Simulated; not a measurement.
Geometry relaxation of CH5ClGaN (part 2 of 3)

The same run, continued: CH5ClGaN; RKS PBE0-D4/def2-TZVP. The geometry is a transition state displaced along its imaginary mode. The reaction was set up to form N2–H4 and to break Ga1–N2 and C3–H4 (atoms counted from 1 in the order of the input); sticks are drawn by distance alone.

Geometry of the input (Å):
```
Ga -0.3231  0.6835  0.6846
N  1.2921  -0.1570  0.0629
C  -1.1687  -0.3695  -0.6778
H  -0.0129  -0.7352  -0.6254
Cl -0.2443  1.6874  2.5574
H  1.9978  0.3237  -0.4970
H  1.7671  -0.8044  0.6761
H  -1.1313  0.1345  -1.6365
H  -2.1765  -0.7630  -0.5444
```

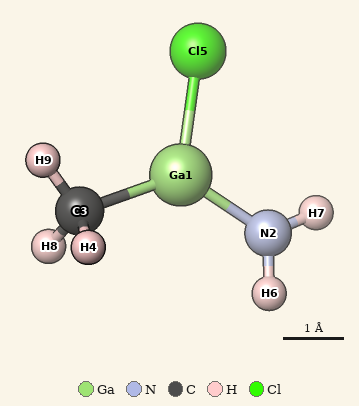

The geometry at step 13 of the log (ball-and-stick view, seen at a tilt; atoms are numbered from 1 in the order of the input).

## Trajectory as extended XYZ, continued
```
9
Properties=species:S:1:pos:R:3:forces:R:3 step=2 energy=-67497.49933
Ga   -0.2639    0.6279    0.6474    0.6602  -0.1853   0.0870
N     1.3728   -0.1916    0.0493    1.1194   0.6346   0.3779
C    -1.2237   -0.3609   -0.7092    1.2927   0.3161  -0.1975
H    -0.1340   -0.8762   -0.6807   -2.8404  -0.3221  -0.8550
Cl   -0.2565    1.7025    2.4930   -0.1476   0.0998   0.0103
H     2.1006    0.3842   -0.3881   -0.3756  -0.1822   0.3014
H     1.8607   -0.7554    0.7443   -0.0667   0.2098  -0.0102
H    -1.2478    0.2600   -1.6206    0.0154  -0.2166   0.1952
H    -2.2082   -0.7906   -0.5355    0.3426  -0.3540   0.0910
9
Properties=species:S:1:pos:R:3:forces:R:3 step=3 energy=-67498.01781
Ga   -0.2112    0.6058    0.6498    0.6960  -0.4240  -0.1773
N     1.4330   -0.1829    0.0667   -0.1933   0.2284   0.4925
C    -1.2403   -0.3316   -0.7108    1.0412  -0.0630  -0.1994
H    -0.2805   -0.9682   -0.7702   -2.0286   0.1181  -0.5110
Cl   -0.2716    1.7147    2.4822   -0.1502   0.0309  -0.0755
H     2.1354    0.4016   -0.3407    0.3775   0.4657  -0.1982
H     1.9111   -0.7192    0.7727    0.1741  -0.0804   0.3467
H    -1.2751    0.2838   -1.6240   -0.0494  -0.1917   0.2381
H    -2.2007   -0.8040   -0.5257    0.1328  -0.0839   0.0841
9
Properties=species:S:1:pos:R:3:forces:R:3 step=4 energy=-67498.34103
Ga   -0.1572    0.5675    0.6451    0.3538  -0.3584  -0.2602
N     1.4861   -0.1771    0.0946    1.0853   0.5402   0.2000
C    -1.2527   -0.3126   -0.7156    0.0660   0.0720   0.1656
H    -0.4434   -1.0346   -0.8536   -0.4070  -0.3060  -0.3942
Cl   -0.2988    1.7145    2.4585   -0.1291  -0.0383  -0.1323
H     2.1965    0.4490   -0.3278   -0.6590  -0.5224   0.5085
H     1.9691   -0.7030    0.8280   -0.0527   0.3659  -0.2147
H    -1.2991    0.2952   -1.6202   -0.1376   0.0425   0.0120
H    -2.2005   -0.7987   -0.5089   -0.1196   0.2045   0.1154
9
Properties=species:S:1:pos:R:3:forces:R:3 step=5 energy=-67498.58990
Ga   -0.1038    0.5019    0.5749    0.1522  -0.2946  -0.2745
N     1.5820   -0.1771    0.1379    0.8225   0.1441   0.4517
C    -1.2981   -0.3178   -0.7455    0.1905   0.0476   0.1973
H    -0.5719   -1.1118   -0.9569   -0.4136  -0.1439  -0.3103
Cl   -0.2723    1.6273    2.3949   -0.1862   0.0429   0.0270
H     2.2629    0.4740   -0.2693   -0.4127  -0.3003   0.1858
H     2.0545   -0.5779    0.9585   -0.1710   0.3257  -0.3953
H    -1.3863    0.3088   -1.6358   -0.0787  -0.0195   0.0491
H    -2.2669   -0.7276   -0.4586    0.0971   0.1980   0.0693
9
Properties=species:S:1:pos:R:3:forces:R:3 step=6 energy=-67498.77306
Ga   -0.0310    0.4321    0.5488   -0.1945  -0.1958  -0.3021
N     1.6777   -0.1912    0.1848   -0.1158   0.1625  -0.1538
C    -1.3058   -0.3086   -0.7506    0.2482  -0.4550   0.1538
H    -0.7146   -1.1895   -1.0641   -0.3634   0.2800  -0.0459
Cl   -0.3691    1.5838    2.3447   -0.0677  -0.0785  -0.0753
H     2.3036    0.4599   -0.2697   -0.0003   0.0525  -0.1639
H     2.1492   -0.4763    1.0199    0.3956  -0.1118   0.5606
H    -1.4262    0.3369   -1.6194   -0.0681   0.0880  -0.0179
H    -2.2836   -0.6472   -0.3944    0.1661   0.2582   0.0447
9
Properties=species:S:1:pos:R:3:forces:R:3 step=7 energy=-67498.89566
Ga   -0.0009    0.3718    0.5187   -0.1284  -0.1515  -0.2033
N     1.7404   -0.2064    0.2470    0.1049   0.1907   0.1946
C    -1.3221   -0.3094   -0.7690    0.2775  -0.4929   0.0620
H    -0.8148   -1.2259   -1.1352   -0.3571   0.4182   0.0577
Cl   -0.4040    1.5121    2.3186   -0.0422  -0.1382  -0.1158
H     2.3194    0.4055   -0.3220   -0.1270  -0.1814  -0.0568
H     2.2393   -0.3287    1.1203    0.0821   0.1087   0.0368
H    -1.4551    0.3645   -1.6157   -0.0321   0.0522   0.0085
H    -2.3020   -0.5836   -0.3627    0.2223   0.1941   0.0163
9
Properties=species:S:1:pos:R:3:forces:R:3 step=8 energy=-67498.99178
Ga    0.0181    0.3229    0.4981    0.0109  -0.1616  -0.0662
N     1.7798   -0.2217    0.3133    0.5913   0.5628   0.4567
C    -1.3228   -0.3134   -0.7831    0.1668  -0.0231  -0.0040
H    -0.8907   -1.2346   -1.1920   -0.1655   0.1051  -0.0075
Cl   -0.4439    1.4361    2.3016   -0.0321  -0.1301  -0.0918
H     2.3069    0.3061   -0.3961   -0.2964  -0.5207   0.4039
H     2.3111   -0.1599    1.1978   -0.3653   0.1062  -0.7786
H    -1.4642    0.3926   -1.6050   -0.0028  -0.0011   0.0492
H    -2.2942   -0.5281   -0.3346    0.0932   0.0625   0.0383
9
Properties=species:S:1:pos:R:3:forces:R:3 step=9 energy=-67499.11373
Ga    0.0473    0.2703    0.4709   -0.0260  -0.0416  -0.0457
N     1.8207   -0.1658    0.3664    0.5312   0.4110   0.1348
C    -1.3149   -0.3058   -0.7965   -0.0662  -0.0756  -0.0386
H    -1.0253   -1.2858   -1.1935   -0.0845   0.1398   0.0580
Cl   -0.5275    1.2766    2.2998   -0.0037  -0.0854  -0.0037
H     2.3451    0.1794   -0.4401   -0.2537  -0.3651   0.3263
H     2.3591    0.0337    1.2110   -0.1883   0.0223  -0.4089
H    -1.4296    0.3818   -1.6379    0.0311   0.0113   0.0661
H    -2.2748   -0.3844   -0.2800    0.0600  -0.0167  -0.0883
9
Properties=species:S:1:pos:R:3:forces:R:3 step=10 energy=-67499.19017
Ga    0.0586    0.2413    0.4565    0.0694  -0.0719   0.1024
N     1.8508   -0.1154    0.4118    0.0558   0.2945  -0.1145
C    -1.3266   -0.2974   -0.8030   -0.0059  -0.0767  -0.0462
H    -1.0928   -1.2966   -1.1847   -0.0556   0.1072   0.0052
Cl   -0.5502    1.1546    2.3244    0.0151  -0.0402  -0.0083
H     2.3602    0.0163   -0.4578   -0.1235  -0.1881   0.3072
H     2.3924    0.2303    1.1966   -0.0660  -0.0182  -0.2339
H    -1.3999    0.3872   -1.6503    0.0320  -0.0044   0.0164
H    -2.2924   -0.3205   -0.2935    0.0787  -0.0022  -0.0283
9
Properties=species:S:1:pos:R:3:forces:R:3 step=11 energy=-67499.23730
Ga    0.0330    0.2087    0.5102    0.1257   0.0356  -0.0108
N     1.8326   -0.0046    0.4176    0.1429   0.0248  -0.2788
C    -1.3149   -0.2933   -0.8071   -0.0057  -0.0361   0.0696
H    -1.1335   -1.3079   -1.1666   -0.0026   0.0140  -0.0124
Cl   -0.5943    1.0517    2.3993    0.0133  -0.0226  -0.0185
H     2.3250   -0.1752   -0.4494   -0.2056  -0.0419   0.1396
H     2.4596    0.3909    1.0982   -0.1035   0.0233   0.1177
H    -1.3096    0.3813   -1.6651    0.0424   0.0132   0.0232
H    -2.2977   -0.2518   -0.3370   -0.0070  -0.0103  -0.0296
9
Properties=species:S:1:pos:R:3:forces:R:3 step=12 energy=-67499.23820
Ga    0.0318    0.2088    0.5085    0.1260   0.0276  -0.0169
N     1.8309    0.0019    0.4187    0.1338   0.0042  -0.2883
C    -1.3160   -0.2939   -0.8081   -0.0060  -0.0343   0.0599
H    -1.1350   -1.3086   -1.1678   -0.0006   0.0142  -0.0107
Cl   -0.5839    1.0490    2.3993   -0.0151  -0.0034   0.0184
H     2.3229   -0.1783   -0.4454   -0.1743  -0.0433   0.1120
H     2.4588    0.3927    1.1006   -0.0988   0.0321   0.1264
H    -1.3099    0.3805   -1.6664    0.0420   0.0120   0.0238
H    -2.2994   -0.2522   -0.3395   -0.0070  -0.0091  -0.0246
9
Properties=species:S:1:pos:R:3:forces:R:3 step=13 energy=-67499.23632 accepted=F
Ga    0.0298    0.2141    0.5252   -0.1587  -0.0237   0.0037
N     1.8175    0.0412    0.4054    0.6007  -0.1896  -0.6611
C    -1.3065   -0.2936   -0.7991   -0.0225   0.0053   0.0081
H    -1.1230   -1.3044   -1.1678    0.0112   0.0092  -0.0009
Cl   -0.6006    1.0247    2.4215   -0.0019   0.0365   0.0352
H     2.2929   -0.2595   -0.4490   -0.3563   0.2250   0.6251
H     2.4630    0.4379    1.0697   -0.0976  -0.0503  -0.0050
H    -1.2706    0.3910   -1.6496   -0.0063  -0.0157   0.0139
H    -2.3023   -0.2514   -0.3564    0.0315   0.0032  -0.0191
9
Properties=species:S:1:pos:R:3:forces:R:3 step=14 energy=-67499.24564
Ga    0.0281    0.2164    0.5152    0.0355  -0.0343  -0.0400
N     1.8234    0.0373    0.3949   -0.0063   0.0367  -0.0146
C    -1.3139   -0.2957   -0.8027    0.0021   0.0079   0.0245
H    -1.1228   -1.3064   -1.1675    0.0014   0.0022  -0.0015
Cl   -0.5722    1.0416    2.4162   -0.0108   0.0121   0.0179
H     2.3128   -0.2195   -0.4454   -0.0242  -0.0124   0.0125
H     2.4418    0.4005    1.1005   -0.0117  -0.0109  -0.0001
H    -1.2906    0.3841   -1.6566    0.0126   0.0050   0.0055
H    -2.3065   -0.2584   -0.3547    0.0015  -0.0063  -0.0042
9
Properties=species:S:1:pos:R:3:forces:R:3 step=15 energy=-67499.24718
Ga    0.0258    0.2174    0.5170    0.0237   0.0079   0.0326
N     1.8208    0.0844    0.3755   -0.0149   0.0035  -0.0037
C    -1.3123   -0.2958   -0.7995   -0.0147  -0.0870  -0.0181
H    -1.1083   -1.2993   -1.1818   -0.0053   0.0501   0.0176
Cl   -0.5734    1.0495    2.4182    0.0004  -0.0027  -0.0140
H     2.3061   -0.2617   -0.4337   -0.0001   0.0006   0.0061
H     2.4450    0.3888    1.1027   -0.0023  -0.0037  -0.0068
H    -1.2965    0.3962   -1.6425    0.0091   0.0301  -0.0282
H    -2.3071   -0.2797   -0.3558    0.0040   0.0013   0.0147
9
Properties=species:S:1:pos:R:3:forces:R:3 step=16 energy=-67499.24751
Ga    0.0259    0.2180    0.5201   -0.0007  -0.0074  -0.0265
N     1.8199    0.0850    0.3742    0.0108   0.0002   0.0022
C    -1.3110   -0.2975   -0.7988    0.0054  -0.0045   0.0097
H    -1.0929   -1.2889   -1.1990   -0.0024   0.0000  -0.0065
Cl   -0.5810    1.0661    2.4084   -0.0023   0.0112   0.0242
H     2.3022   -0.2775   -0.4296   -0.0059  -0.0015   0.0009
H     2.4479    0.3847    1.0999   -0.0017   0.0010   0.0030
H    -1.3087    0.4126   -1.6280   -0.0016   0.0044  -0.0085
H    -2.3022   -0.3025   -0.3470   -0.0016  -0.0034   0.0015
9
Properties=species:S:1:pos:R:3:forces:R:3 step=17 energy=-67499.24765
Ga    0.0257    0.2210    0.5196   -0.0054  -0.0068  -0.0177
N     1.8196    0.0916    0.3717    0.0409  -0.0144  -0.0147
C    -1.3103   -0.2980   -0.7994   -0.0027   0.0147   0.0032
H    -1.0799   -1.2794   -1.2171   -0.0007   0.0023  -0.0024
Cl   -0.5816    1.0795    2.4042    0.0014   0.0066   0.0075
H     2.3001   -0.2988   -0.4209   -0.0229   0.0144   0.0212
H     2.4492    0.3831    1.0996   -0.0120  -0.0008   0.0000
H    -1.3242    0.4261   -1.6174   -0.0064  -0.0137   0.0144
H    -2.2984   -0.3251   -0.3404    0.0079  -0.0023  -0.0115
9
Properties=species:S:1:pos:R:3:forces:R:3 step=18 energy=-67499.24784
Ga    0.0257    0.2223    0.5188   -0.0081  -0.0006  -0.0200
N     1.8195    0.0847    0.3757    0.0302  -0.0140  -0.0127
C    -1.3106   -0.2993   -0.8000   -0.0121   0.0416  -0.0062
H    -1.0644   -1.2672   -1.2398   -0.0043   0.0089   0.0016
Cl   -0.5796    1.1018    2.3948   -0.0002   0.0013   0.0019
H     2.2993   -0.3099   -0.4149   -0.0152   0.0060   0.0094
H     2.4500    0.3792    1.1015   -0.0131   0.0031   0.0058
H    -1.3452    0.4425   -1.6033   -0.0089  -0.0455   0.0488
H    -2.2947   -0.3542   -0.3328    0.0316  -0.0009  -0.0285
9
Properties=species:S:1:pos:R:3:forces:R:3 step=19 energy=-67499.24807
Ga    0.0270    0.2270    0.5155   -0.0118  -0.0013  -0.0087
N     1.8203    0.0764    0.3798    0.0113  -0.0129  -0.0154
C    -1.3108   -0.2991   -0.8000   -0.0302   0.0363  -0.0342
H    -1.0457   -1.2518   -1.2638   -0.0145   0.0381   0.0142
Cl   -0.5788    1.1248    2.3833    0.0020   0.0004  -0.0035
H     2.2996   -0.3247   -0.4074   -0.0072   0.0014   0.0011
H     2.4503    0.3749    1.1040   -0.0057   0.0071   0.0135
H    -1.3724    0.4598   -1.5871   -0.0052  -0.0721   0.0728
H    -2.2894   -0.3874   -0.3243    0.0614   0.0029  -0.0397
9
Properties=species:S:1:pos:R:3:forces:R:3 step=20 energy=-67499.24839
Ga    0.0272    0.2280    0.5142   -0.0067   0.0096  -0.0091
N     1.8199    0.0677    0.3836    0.0329   0.0052   0.0256
C    -1.3104   -0.2989   -0.8001   -0.0380   0.0077  -0.0427
H    -1.0318   -1.2386   -1.2832   -0.0206   0.0533   0.0219
Cl   -0.5766    1.1444    2.3733   -0.0005  -0.0004   0.0010
H     2.2994   -0.3346   -0.4026    0.0007  -0.0036  -0.0031
H     2.4497    0.3727    1.1066   -0.0312  -0.0088  -0.0231
H    -1.3934    0.4725   -1.5727    0.0003  -0.0672   0.0686
H    -2.2838   -0.4135   -0.3190    0.0631   0.0041  -0.0392
9
Properties=species:S:1:pos:R:3:forces:R:3 step=21 energy=-67499.24864
Ga    0.0288    0.2425    0.5064    0.0006  -0.0345   0.0054
N     1.8197    0.0516    0.3901    0.0328   0.0288   0.0497
C    -1.3096   -0.2970   -0.8005   -0.0623  -0.0113  -0.0744
H    -1.0027   -1.2100   -1.3195   -0.0335   0.0927   0.0442
Cl   -0.5755    1.1748    2.3566    0.0000   0.0172   0.0036
H     2.2993   -0.3656   -0.3881    0.0051   0.0034  -0.0059
H     2.4484    0.3733    1.1075   -0.0363  -0.0243  -0.0434
H    -1.4382    0.4960   -1.5451    0.0021  -0.0859   0.0710
H    -2.2701   -0.4657   -0.3074    0.0916   0.0138  -0.0501
9
Properties=species:S:1:pos:R:3:forces:R:3 step=22 energy=-67499.24891
Ga    0.0286    0.2354    0.5088    0.0111   0.0282  -0.0139
N     1.8199    0.0456    0.3933    0.0089   0.0008   0.0199
C    -1.3096   -0.2988   -0.8001   -0.0796  -0.0497  -0.0858
H    -0.9867   -1.1897   -1.3486   -0.0473   0.1119   0.0620
Cl   -0.5709    1.2128    2.3384   -0.0005  -0.0095   0.0017
H     2.3012   -0.3678   -0.3862   -0.0041  -0.0042   0.0149
H     2.4456    0.3555    1.1175   -0.0111  -0.0043  -0.0254
H    -1.4668    0.5117   -1.5208    0.0150  -0.0938   0.0895
H    -2.2612   -0.5047   -0.3022    0.1076   0.0205  -0.0630
9
Properties=species:S:1:pos:R:3:forces:R:3 step=23 energy=-67499.24962
Ga    0.0292    0.2390    0.5064    0.0061   0.0141  -0.0035
N     1.8201    0.0444    0.3947    0.0042  -0.0053  -0.0032
C    -1.3096   -0.2974   -0.8013   -0.0583  -0.0378  -0.0659
H    -0.9817   -1.1791   -1.3594   -0.0313   0.0804   0.0473
Cl   -0.5700    1.2145    2.3374   -0.0002  -0.0021  -0.0074
H     2.3003   -0.3893   -0.3747   -0.0066   0.0096   0.0143
H     2.4466    0.3682    1.1115   -0.0033  -0.0089  -0.0070
H    -1.4789    0.5170   -1.5133    0.0126  -0.0668   0.0689
H    -2.2559   -0.5174   -0.3014    0.0768   0.0168  -0.0435
9
Properties=species:S:1:pos:R:3:forces:R:3 step=24 energy=-67499.25050
Ga    0.0298    0.2451    0.5030   -0.0013  -0.0016  -0.0050
N     1.8192    0.0352    0.3991    0.0076  -0.0008   0.0018
C    -1.3093   -0.2984   -0.8019    0.0164   0.0180   0.0123
H    -0.9668   -1.1575   -1.3796   -0.0038  -0.0047  -0.0102
Cl   -0.5723    1.2384    2.3228    0.0003   0.0027   0.0006
H     2.2983   -0.3988   -0.3704   -0.0029  -0.0012   0.0012
H     2.4476    0.3582    1.1144   -0.0048   0.0001   0.0000
H    -1.5043    0.5266   -1.4904   -0.0056  -0.0052  -0.0001
H    -2.2421   -0.5488   -0.2970   -0.0059  -0.0072  -0.0006
```

A run of the PBE0-D4/def2-TZVP calculation behind this (9 atoms in its input) took 3.1 min (wall time) on 4 threads of Arm Neoverse N1. The command was `dft run in.yaml --threads 4 --pin off --events-out ev --progress --plain --max-ram 9574MiB`. The host was shared, and the program was a development build.
